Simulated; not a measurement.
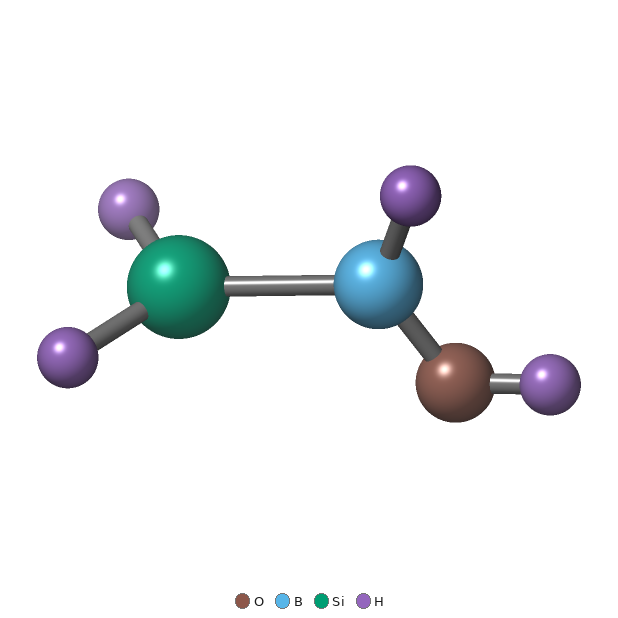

The species has charge +1 and is a spin singlet. The computed structure is the end point of a PBE0-D4/def2-TZVP optimisation. No frequency run is at hand to confirm it as a minimum. Method: RKS PBE0-D4/def2-TZVPP.

Predict the main results.

The species is BH₄OSi⁺.
- HOMO energy (Kohn–Sham orbital): −14.14 eV
- LUMO energy (Kohn–Sham orbital): −9.25 eV
- HOMO–LUMO gap: 4.89 eV
- dispersion correction: −6.8 kJ/mol

Timing: the PBE0-D4/def2-TZVPP run behind this (7 atoms in its input) needed 1.6 s of wall time on 2 threads of Arm Neoverse V2. The host was shared, and the program was a development build.
